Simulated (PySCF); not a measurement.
```xyz
14

C    -2.4436    0.8832   -0.3154
C    -2.2159   -0.0711    0.5811
C    -0.8948   -0.6446    0.8083
N     0.1272   -0.2399    0.2005
Si    1.7766   -0.7243    0.2191
N     2.5945    0.7484    0.5886
H    -3.4221    1.3021   -0.4773
H    -1.6324    1.2647   -0.9123
H    -3.0171   -0.4700    1.1893
H    -0.8662   -1.4537    1.5525
H     2.2254   -1.6799    1.2363
H     1.9663   -1.2798   -1.1293
H     2.2048    1.6008    0.2188
H     3.5966    0.7635    0.4977
```

Geometry: GFN2-xTB.

Computed with PBE0/pcSseg-1, SCF density, gas phase, non-relativistic in PySCF 2.14.0.

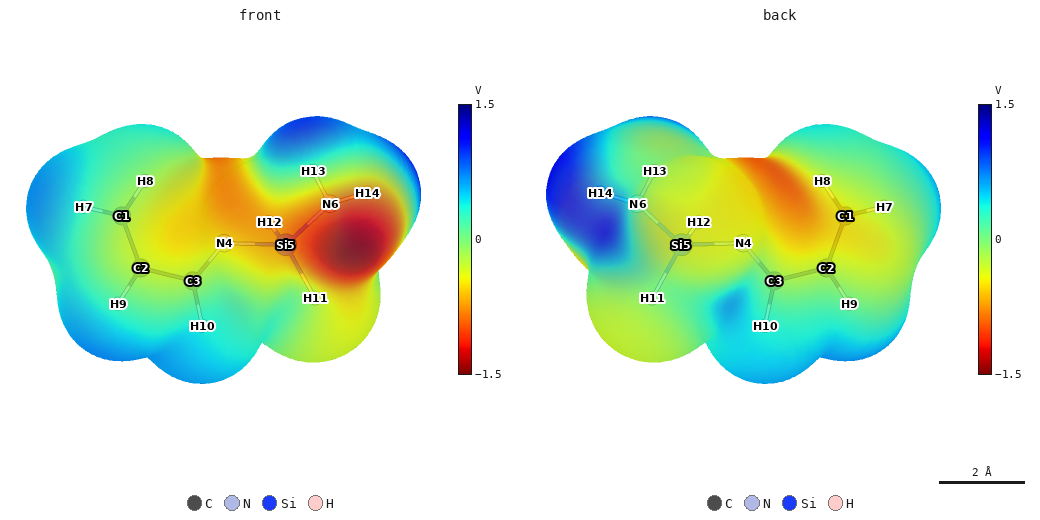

C3H8N2Si (SMILES C=C/C=N/[SiH2]N). The molecular electrostatic potential painted on the density surface at 0.001 e/bohr³, seen from the front and from behind; red is negative and blue positive.

> Where is the surface potential most negative and most positive?

The most negative region (about −1.4 V) lies over N6, the most positive (about +1.2 V) over H14. N6 is a likely acceptor of a hydrogen bond.

Time and hardware: the PBE0/pcSseg-1 NMR shielding run behind this (14 atoms in its input) took 40 s on one thread of Arm Neoverse N1, with a peak memory of 0.7 GiB. The host was shared with other jobs.
